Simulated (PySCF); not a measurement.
# TMS (C4H12Si): NMR shifts in solvents, part 2 of 2

PySCF 2.14.0. Atoms count from 0.

### Step 8. Shielding tensors: wB97X/pcSseg-1 in chloroform

Job settings and geometry (Å):

```
{"job": {"kind": "nmr", "xc": "wB97X", "basis": "pcSseg-1", "solvent": "chloroform", "pop": false}, "charge": 0, "multiplicity": 1}
C     -0.406572    -1.213421    -1.419378
Si    -0.001168    -0.000673    -0.001754
C      0.008130     1.785545    -0.675355
C     -1.319794    -0.154927     1.370252
C      1.716091    -0.415535     0.721562
H     -1.379676    -1.003559    -1.853159
H     -0.418731    -2.241638    -1.070248
H      0.327027    -1.147965    -2.217335
H      0.242457     2.501867     0.106393
H     -0.958122     2.057909    -1.089187
H      0.746490     1.907664    -1.462097
H     -2.312057     0.075313     0.994143
H     -1.350945    -1.160472     1.779082
H     -1.116988     0.525824     2.191677
H      1.746276    -1.426357     1.117085
H      2.493128    -0.336762    -0.032799
H      1.977455     0.259220     1.531210
```

Level: GIAO wB97X/pcSseg-1 NMR shielding, non-relativistic, IEF-PCM chloroform.

Standard output:

```text
coarse grid: 13408 points
cycle   1  E = -449.0448998834  dE =  1.792e-01  |g| = 3.261e-01  |ddm| = 3.332e+00
cycle   2  E = -449.0663259679  dE = -2.143e-02  |g| = 1.856e-01  |ddm| = 3.949e-01
cycle   3  E = -449.0745744085  dE = -8.248e-03  |g| = 2.319e-02  |ddm| = 1.402e-01
cycle   4  E = -449.0747735418  dE = -1.991e-04  |g| = 1.649e-03  |ddm| = 4.706e-02
cycle   5  E = -449.0747748316  dE = -1.290e-06  |g| = 5.281e-04  |ddm| = 5.985e-03
final grid: 121224 points
cycle   6  E = -449.1113330926  dE = -1.121e-04  |g| = 3.151e-03  |ddm| = 2.631e-02
cycle   7  E = -449.1113354736  dE = -2.381e-06  |g| = 1.083e-03  |ddm| = 4.087e-03
cycle   8  E = -449.1113356975  dE = -2.239e-07  |g| = 3.859e-04  |ddm| = 1.144e-03
cycle   9  E = -449.1113357426  dE = -4.511e-08  |g| = 8.986e-05  |ddm| = 5.614e-04
cycle  10  E = -449.1113357452  dE = -2.565e-09  |g| = 1.722e-05  |ddm| = 1.411e-04
cycle  11  E = -449.1113357453  dE = -1.710e-10  |g| = 5.567e-06  |ddm| = 6.264e-05
converged SCF energy = -449.1113357453

GIAO shielding tensors (ppm)
atom      isotropic    diamagn.    paramagn.     s11        s22        s33       span
  0 C      190.273     255.028     -64.755    187.482    187.555    195.783      8.302
  1 Si     356.944     880.092    -523.148    356.643    356.915    357.275      0.632
  2 C      190.235     255.041     -64.806    187.414    187.519    195.773      8.359
  3 C      190.238     255.025     -64.787    187.434    187.488    195.790      8.357
  4 C      190.237     255.035     -64.798    187.405    187.517    195.788      8.383
  5 H       31.789      31.789      -0.000     27.435     29.146     38.786     11.351
  6 H       31.786      31.785       0.001     27.429     29.138     38.792     11.362
  7 H       31.790      31.793      -0.004     27.438     29.149     38.782     11.345
  8 H       31.793      31.810      -0.017     27.442     29.153     38.785     11.342
  9 H       31.792      31.801      -0.009     27.444     29.144     38.787     11.343
 10 H       31.794      31.806      -0.012     27.444     29.150     38.788     11.344
 11 H       31.794      31.799      -0.005     27.441     29.144     38.797     11.356
 12 H       31.790      31.795      -0.005     27.439     29.141     38.790     11.352
 13 H       31.791      31.808      -0.017     27.444     29.155     38.774     11.329
 14 H       31.792      31.804      -0.012     27.445     29.143     38.789     11.344
 15 H       31.794      31.803      -0.010     27.441     29.147     38.793     11.352
 16 H       31.795      31.815      -0.020     27.446     29.157     38.782     11.336
```

Run time: 15 s. Hardware: 1 thread, shared host.

This run: δ C0 0.0, Si1 0.0, H5 0.00 ppm (means over like atoms).

### Step 9. NMR shieldings: X3LYP/pcSseg-1 in chloroform

The job, as its differences from that of step 8:

```diff
@@ -1,2 +1,2 @@
-{"job": {"kind": "nmr", "xc": "wB97X", "basis": "pcSseg-1", "solvent": "chloroform", "pop": false}, "charge": 0, "multiplicity": 1}
+{"job": {"kind": "nmr", "xc": "X3LYP", "basis": "pcSseg-1", "solvent": "chloroform", "pop": false}, "charge": 0, "multiplicity": 1}
 C     -0.406572    -1.213421    -1.419378
```

Method: GIAO X3LYP/pcSseg-1 NMR shielding, non-relativistic, IEF-PCM chloroform.

Standard output:

```text
coarse grid: 13408 points
cycle   1  E = -448.9062030830  dE =  1.156e-02  |g| = 6.482e-01  |ddm| = 3.440e+00
cycle   2  E = -448.8726096185  dE =  3.359e-02  |g| = 7.330e-01  |ddm| = 1.079e+00
cycle   3  E = -449.0137210428  dE = -1.411e-01  |g| = 1.150e-02  |ddm| = 6.032e-01
cycle   4  E = -449.0137510080  dE = -2.997e-05  |g| = 7.482e-03  |ddm| = 2.665e-02
cycle   5  E = -449.0137665094  dE = -1.550e-05  |g| = 2.964e-04  |ddm| = 9.749e-03
cycle   6  E = -449.0137665262  dE = -1.680e-08  |g| = 7.334e-05  |ddm| = 4.824e-04
final grid: 121224 points
cycle   7  E = -449.0499674427  dE = -2.547e-05  |g| = 6.889e-03  |ddm| = 1.744e-02
cycle   8  E = -449.0499634629  dE =  3.980e-06  |g| = 7.938e-03  |ddm| = 1.202e-02
cycle   9  E = -449.0499795778  dE = -1.611e-05  |g| = 2.313e-04  |ddm| = 6.277e-03
cycle  10  E = -449.0499795841  dE = -6.372e-09  |g| = 6.420e-05  |ddm| = 2.517e-04
cycle  11  E = -449.0499795850  dE = -8.578e-10  |g| = 1.520e-05  |ddm| = 9.485e-05
converged SCF energy = -449.0499795850

GIAO shielding tensors (ppm)
atom      isotropic    diamagn.    paramagn.     s11        s22        s33       span
  0 C      182.838     253.235     -70.396    179.419    179.507    189.589     10.170
  1 Si     335.097     880.450    -545.353    334.779    335.075    335.437      0.657
  2 C      182.802     253.249     -70.447    179.355    179.468    189.584     10.229
  3 C      182.806     253.234     -70.428    179.385    179.432    189.601     10.216
  4 C      182.805     253.241     -70.437    179.346    179.469    189.599     10.252
  5 H       31.793      31.686       0.107     27.699     29.292     38.387     10.688
  6 H       31.791      31.683       0.108     27.694     29.285     38.392     10.698
  7 H       31.794      31.691       0.103     27.702     29.296     38.383     10.681
  8 H       31.798      31.707       0.090     27.706     29.300     38.386     10.680
  9 H       31.795      31.698       0.098     27.708     29.291     38.387     10.680
 10 H       31.799      31.703       0.095     27.709     29.298     38.389     10.680
 11 H       31.798      31.696       0.102     27.705     29.290     38.397     10.692
 12 H       31.795      31.694       0.101     27.704     29.288     38.392     10.688
 13 H       31.795      31.704       0.090     27.708     29.302     38.375     10.667
 14 H       31.796      31.701       0.096     27.709     29.290     38.390     10.681
 15 H       31.798      31.700       0.097     27.706     29.294     38.393     10.688
 16 H       31.799      31.710       0.089     27.710     29.303     38.383     10.673
```

Wall time 12 s (1 thread, shared host).

In short: δ C0 0.0, Si1 0.0, H5 0.00 ppm (means over like atoms).

### Step 10. Shielding tensors: PW91/pcSseg-1 in chloroform

The job, as its differences from that of step 9:

```diff
@@ -1,2 +1,2 @@
-{"job": {"kind": "nmr", "xc": "X3LYP", "basis": "pcSseg-1", "solvent": "chloroform", "pop": false}, "charge": 0, "multiplicity": 1}
+{"job": {"kind": "nmr", "xc": "PW91", "basis": "pcSseg-1", "solvent": "chloroform", "pop": false}, "charge": 0, "multiplicity": 1}
 C     -0.406572    -1.213421    -1.419378
```

Level: GIAO PW91/pcSseg-1 NMR shielding, non-relativistic, IEF-PCM chloroform.

Standard output:

```text
coarse grid: 13408 points
cycle   1  E = -448.8261475087  dE = -1.950e-02  |g| = 8.477e-01  |ddm| = 3.518e+00
cycle   2  E = -448.5920581356  dE =  2.341e-01  |g| = 1.229e+00  |ddm| = 1.859e+00
cycle   3  E = -449.0140145694  dE = -4.220e-01  |g| = 2.850e-02  |ddm| = 1.218e+00
cycle   4  E = -449.0141786577  dE = -1.641e-04  |g| = 1.753e-02  |ddm| = 5.704e-02
cycle   5  E = -449.0142704950  dE = -9.184e-05  |g| = 1.014e-03  |ddm| = 2.350e-02
cycle   6  E = -449.0142705454  dE = -5.041e-08  |g| = 2.941e-04  |ddm| = 6.867e-04
final grid: 121224 points
cycle   7  E = -449.0554614990  dE = -3.034e-05  |g| = 1.156e-02  |ddm| = 2.728e-02
cycle   8  E = -449.0554185047  dE =  4.299e-05  |g| = 1.729e-02  |ddm| = 2.356e-02
cycle   9  E = -449.0554957043  dE = -7.720e-05  |g| = 3.859e-04  |ddm| = 1.433e-02
cycle  10  E = -449.0554957225  dE = -1.818e-08  |g| = 9.909e-05  |ddm| = 4.106e-04
cycle  11  E = -449.0554957250  dE = -2.517e-09  |g| = 2.762e-05  |ddm| = 1.598e-04
cycle  12  E = -449.0554957252  dE = -1.859e-10  |g| = 1.074e-05  |ddm| = 3.417e-05
converged SCF energy = -449.0554957252

GIAO shielding tensors (ppm)
atom      isotropic    diamagn.    paramagn.     s11        s22        s33       span
  0 C      182.147     253.370     -71.223    178.483    178.572    189.386     10.904
  1 Si     327.682     881.838    -554.156    327.355    327.665    328.027      0.671
  2 C      182.111     253.382     -71.271    178.419    178.534    189.380     10.962
  3 C      182.117     253.367     -71.250    178.452    178.501    189.400     10.948
  4 C      182.115     253.374     -71.259    178.411    178.539    189.397     10.986
  5 H       31.632      31.535       0.097     27.576     29.146     38.174     10.598
  6 H       31.630      31.532       0.099     27.572     29.139     38.179     10.608
  7 H       31.633      31.539       0.094     27.580     29.150     38.170     10.590
  8 H       31.637      31.555       0.082     27.584     29.154     38.174     10.590
  9 H       31.635      31.546       0.089     27.585     29.145     38.174     10.589
 10 H       31.638      31.551       0.087     27.586     29.151     38.176     10.590
 11 H       31.637      31.544       0.093     27.582     29.144     38.185     10.602
 12 H       31.634      31.542       0.092     27.581     29.142     38.179     10.598
 13 H       31.634      31.552       0.082     27.586     29.155     38.162     10.576
 14 H       31.636      31.549       0.087     27.587     29.144     38.177     10.590
 15 H       31.637      31.549       0.088     27.583     29.148     38.180     10.598
 16 H       31.638      31.558       0.081     27.587     29.157     38.171     10.584
```

It took 10 s on 1 thread, shared host.

This run: δ C0 0.0, Si1 0.0, H5 0.00 ppm (means over like atoms).

### Step 11. NMR shieldings: HF/pcSseg-1 in cyclohexane

The job, as its differences from that of step 10:

```diff
@@ -1,2 +1,2 @@
-{"job": {"kind": "nmr", "xc": "PW91", "basis": "pcSseg-1", "solvent": "chloroform", "pop": false}, "charge": 0, "multiplicity": 1}
+{"job": {"kind": "nmr", "xc": "HF", "basis": "pcSseg-1", "solvent": "cyclohexane", "pop": false}, "charge": 0, "multiplicity": 1}
 C     -0.406572    -1.213421    -1.419378
```

Level: GIAO HF/pcSseg-1 NMR shielding, non-relativistic, IEF-PCM cyclohexane.

Standard output:

```text
final grid: 121224 points
cycle   1  E = -447.3426475502  dE =  3.448e-01  |g| = 3.430e-01  |ddm| = 3.247e+00
cycle   2  E = -447.3864479210  dE = -4.380e-02  |g| = 8.531e-02  |ddm| = 4.309e-01
cycle   3  E = -447.3898643866  dE = -3.416e-03  |g| = 1.385e-02  |ddm| = 1.556e-01
cycle   4  E = -447.3899272645  dE = -6.288e-05  |g| = 3.187e-03  |ddm| = 1.865e-02
cycle   5  E = -447.3899323333  dE = -5.069e-06  |g| = 7.951e-04  |ddm| = 6.463e-03
cycle   6  E = -447.3899326327  dE = -2.994e-07  |g| = 2.027e-04  |ddm| = 1.308e-03
cycle   7  E = -447.3899326591  dE = -2.634e-08  |g| = 2.556e-05  |ddm| = 5.158e-04
cycle   8  E = -447.3899326595  dE = -4.517e-10  |g| = 5.739e-06  |ddm| = 7.081e-05
converged SCF energy = -447.3899326595

GIAO shielding tensors (ppm)
atom      isotropic    diamagn.    paramagn.     s11        s22        s33       span
  0 C      193.738     254.833     -61.095    191.705    191.780    197.728      6.023
  1 Si     393.229     876.502    -483.273    392.939    393.195    393.553      0.614
  2 C      193.704     254.848     -61.144    191.648    191.741    197.721      6.073
  3 C      193.705     254.832     -61.128    191.667    191.712    197.736      6.068
  4 C      193.703     254.841     -61.138    191.637    191.739    197.734      6.097
  5 H       32.140      32.083       0.058     27.599     29.381     39.442     11.844
  6 H       32.138      32.078       0.059     27.593     29.373     39.447     11.854
  7 H       32.142      32.088       0.054     27.602     29.384     39.438     11.836
  8 H       32.145      32.104       0.041     27.606     29.388     39.440     11.835
  9 H       32.143      32.094       0.049     27.607     29.379     39.443     11.836
 10 H       32.146      32.100       0.047     27.609     29.386     39.444     11.836
 11 H       32.146      32.093       0.053     27.606     29.379     39.453     11.847
 12 H       32.142      32.090       0.052     27.603     29.376     39.446     11.844
 13 H       32.142      32.101       0.041     27.607     29.390     39.429     11.822
 14 H       32.144      32.097       0.047     27.609     29.377     39.445     11.837
 15 H       32.146      32.098       0.048     27.605     29.383     39.448     11.843
 16 H       32.146      32.108       0.039     27.610     29.392     39.438     11.828
```

Run time: 5.9 s. Hardware: 1 thread, shared host.

This run: δ C0 0.0, Si1 0.0, H5 0.00 ppm (means over like atoms).

### Step 12. NMR shieldings: LDA/pcSseg-1 in cyclohexane

The job, as its differences from that of step 11:

```diff
@@ -1,2 +1,2 @@
-{"job": {"kind": "nmr", "xc": "HF", "basis": "pcSseg-1", "solvent": "cyclohexane", "pop": false}, "charge": 0, "multiplicity": 1}
+{"job": {"kind": "nmr", "xc": "LDA", "basis": "pcSseg-1", "solvent": "cyclohexane", "pop": false}, "charge": 0, "multiplicity": 1}
 C     -0.406572    -1.213421    -1.419378
```

Method: GIAO LDA/pcSseg-1 NMR shielding, non-relativistic, IEF-PCM cyclohexane.

Standard output:

```text
coarse grid: 13408 points
cycle   1  E = -446.2123451915  dE = -1.381e-02  |g| = 8.807e-01  |ddm| = 3.517e+00
cycle   2  E = -445.9383848141  dE =  2.740e-01  |g| = 1.310e+00  |ddm| = 1.870e+00
cycle   3  E = -446.4116915574  dE = -4.733e-01  |g| = 3.280e-02  |ddm| = 1.243e+00
cycle   4  E = -446.4119389034  dE = -2.473e-04  |g| = 1.777e-02  |ddm| = 6.154e-02
cycle   5  E = -446.4120246365  dE = -8.573e-05  |g| = 8.947e-04  |ddm| = 2.350e-02
cycle   6  E = -446.4120248423  dE = -2.057e-07  |g| = 2.015e-04  |ddm| = 1.144e-03
final grid: 121224 points
cycle   7  E = -446.4550646568  dE = -3.198e-05  |g| = 5.634e-03  |ddm| = 2.075e-02
cycle   8  E = -446.4550533513  dE =  1.131e-05  |g| = 8.705e-03  |ddm| = 1.155e-02
cycle   9  E = -446.4550728098  dE = -1.946e-05  |g| = 2.650e-04  |ddm| = 7.084e-03
cycle  10  E = -446.4550728215  dE = -1.169e-08  |g| = 8.905e-05  |ddm| = 3.475e-04
cycle  11  E = -446.4550728234  dE = -1.875e-09  |g| = 2.378e-05  |ddm| = 1.233e-04
cycle  12  E = -446.4550728235  dE = -1.253e-10  |g| = 9.018e-06  |ddm| = 2.694e-05
converged SCF energy = -446.4550728235

GIAO shielding tensors (ppm)
atom      isotropic    diamagn.    paramagn.     s11        s22        s33       span
  0 C      183.731     254.235     -70.503    179.429    179.524    192.241     12.812
  1 Si     314.117     882.040    -567.924    313.768    314.101    314.481      0.713
  2 C      183.687     254.245     -70.558    179.353    179.479    192.229     12.876
  3 C      183.696     254.231     -70.535    179.391    179.446    192.251     12.860
  4 C      183.692     254.238     -70.547    179.346    179.482    192.247     12.901
  5 H       31.259      31.093       0.166     27.010     28.684     38.082     11.072
  6 H       31.256      31.089       0.167     27.005     28.677     38.087     11.083
  7 H       31.260      31.097       0.163     27.014     28.688     38.078     11.064
  8 H       31.264      31.112       0.152     27.018     28.692     38.081     11.063
  9 H       31.261      31.103       0.158     27.019     28.683     38.082     11.063
 10 H       31.264      31.108       0.156     27.020     28.689     38.084     11.064
 11 H       31.264      31.102       0.162     27.016     28.682     38.093     11.077
 12 H       31.260      31.099       0.161     27.014     28.680     38.087     11.073
 13 H       31.261      31.109       0.152     27.020     28.693     38.069     11.049
 14 H       31.262      31.106       0.156     27.020     28.681     38.085     11.064
 15 H       31.263      31.106       0.157     27.016     28.685     38.088     11.072
 16 H       31.265      31.115       0.150     27.022     28.695     38.079     11.056
```

Run time: 7.4 s. Hardware: 1 thread, shared host.

This run: δ C0 0.0, Si1 0.0, H5 0.00 ppm (means over like atoms).

### Step 13. Nuclear shieldings: PBE/pcSseg-1 in cyclohexane

The job, as its differences from that of step 12:

```diff
@@ -1,2 +1,2 @@
-{"job": {"kind": "nmr", "xc": "LDA", "basis": "pcSseg-1", "solvent": "cyclohexane", "pop": false}, "charge": 0, "multiplicity": 1}
+{"job": {"kind": "nmr", "xc": "PBE", "basis": "pcSseg-1", "solvent": "cyclohexane", "pop": false}, "charge": 0, "multiplicity": 1}
 C     -0.406572    -1.213421    -1.419378
```

With the program's defaults for keys left out, this is: GIAO PBE/pcSseg-1 NMR shielding, non-relativistic, IEF-PCM cyclohexane.

Standard output:

```text
coarse grid: 13408 points
cycle   1  E = -448.5410046983  dE = -2.220e-02  |g| = 8.406e-01  |ddm| = 3.513e+00
cycle   2  E = -448.3137229187  dE =  2.273e-01  |g| = 1.218e+00  |ddm| = 1.804e+00
cycle   3  E = -448.7250443095  dE = -4.113e-01  |g| = 3.018e-02  |ddm| = 1.177e+00
cycle   4  E = -448.7252222432  dE = -1.779e-04  |g| = 1.949e-02  |ddm| = 6.310e-02
cycle   5  E = -448.7253334332  dE = -1.112e-04  |g| = 8.503e-04  |ddm| = 2.564e-02
cycle   6  E = -448.7253334736  dE = -4.039e-08  |g| = 3.025e-04  |ddm| = 8.614e-04
final grid: 121224 points
cycle   7  E = -448.7651365273  dE = -1.745e-05  |g| = 1.495e-02  |ddm| = 2.893e-02
cycle   8  E = -448.7650640977  dE =  7.243e-05  |g| = 2.240e-02  |ddm| = 3.041e-02
cycle   9  E = -448.7651935845  dE = -1.295e-04  |g| = 5.182e-04  |ddm| = 1.838e-02
cycle  10  E = -448.7651936069  dE = -2.238e-08  |g| = 8.611e-05  |ddm| = 3.912e-04
cycle  11  E = -448.7651936087  dE = -1.795e-09  |g| = 3.232e-05  |ddm| = 1.459e-04
cycle  12  E = -448.7651936089  dE = -2.711e-10  |g| = 1.047e-05  |ddm| = 3.785e-05
converged SCF energy = -448.7651936089

GIAO shielding tensors (ppm)
atom      isotropic    diamagn.    paramagn.     s11        s22        s33       span
  0 C      183.000     253.500     -70.500    179.386    179.476    190.139     10.753
  1 Si     330.447     881.673    -551.225    330.121    330.430    330.790      0.669
  2 C      182.963     253.511     -70.547    179.321    179.436    190.133     10.812
  3 C      182.970     253.496     -70.526    179.356    179.403    190.152     10.796
  4 C      182.967     253.503     -70.535    179.313    179.440    190.149     10.836
  5 H       31.627      31.527       0.100     27.545     29.127     38.210     10.665
  6 H       31.625      31.524       0.101     27.540     29.119     38.215     10.675
  7 H       31.628      31.532       0.096     27.549     29.131     38.206     10.658
  8 H       31.632      31.547       0.085     27.552     29.134     38.209     10.657
  9 H       31.630      31.538       0.091     27.554     29.125     38.210     10.657
 10 H       31.632      31.543       0.089     27.554     29.131     38.212     10.657
 11 H       31.632      31.537       0.095     27.551     29.125     38.221     10.670
 12 H       31.629      31.534       0.094     27.549     29.122     38.215     10.666
 13 H       31.629      31.544       0.085     27.554     29.135     38.197     10.644
 14 H       31.630      31.541       0.089     27.555     29.123     38.213     10.658
 15 H       31.632      31.541       0.091     27.551     29.128     38.216     10.665
 16 H       31.633      31.550       0.083     27.556     29.137     38.207     10.651
```

Wall time 10 s (1 thread, shared host).

This run: δ C0 0.0, Si1 0.0, H5 0.00 ppm (means over like atoms).

### Step 14. Side by side: NMR shifts

Isotropic shieldings (ppm), means over like atoms, with basis size and wall time:

```csv
run,C0,H5,Si1,functions,time
wB97X-D/pcSseg-1 in chloroform,187.7,31.81,350.5,152,15 s
LC-wPBE/pcSseg-1 in chloroform,191.7,31.76,356.6,152,14 s
HSE06/pcSseg-1 in chloroform,186.9,31.70,346.2,152,16 s
revPBE/pcSseg-1 in chloroform,183.3,31.75,336.3,152,10 s
OLYP/pcSseg-1 in chloroform,183.9,31.73,344.4,152,9.9 s
HCTH407/pcSseg-1 in chloroform,184.3,31.66,343.2,152,10 s
wB97X/pcSseg-1 in chloroform,190.2,31.79,356.9,152,15 s
X3LYP/pcSseg-1 in chloroform,182.8,31.80,335.1,152,12 s
PW91/pcSseg-1 in chloroform,182.1,31.64,327.7,152,10 s
HF/pcSseg-1 in cyclohexane,193.7,32.14,393.2,152,5.9 s
LDA/pcSseg-1 in cyclohexane,183.7,31.26,314.1,152,7.4 s
PBE/pcSseg-1 in cyclohexane,183.0,31.63,330.4,152,10 s
```

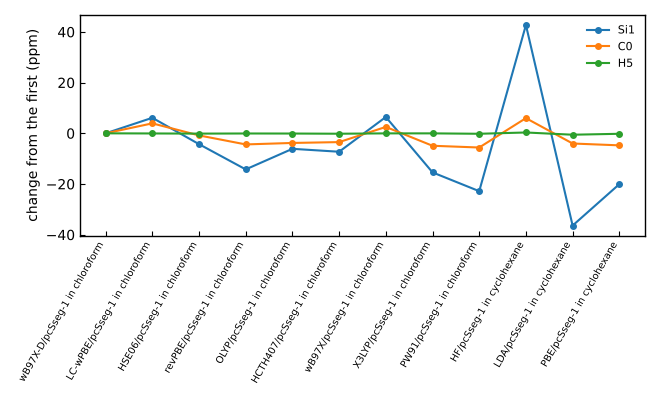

How the tabulated atoms move from run to run.

### Step 15. What came out

What follows sums up all 2 parts.

```
                                                                                 quantity                             value
shieldings of C, H, Si (wB97X-D/pcSseg-1, chloroform, a mean where the table joins atoms)  C0 187.7, H5 31.8, Si1 350.5 ppm
                                                            range of the shielding of Si1                314.1 to 393.2 ppm
```

In words: In ppm, Si1 moves most: its shielding spreads over 79.1 ppm, from 314.1 (LDA/pcSseg-1 in cyclohexane) to 393.2 (HF/pcSseg-1 in cyclohexane).
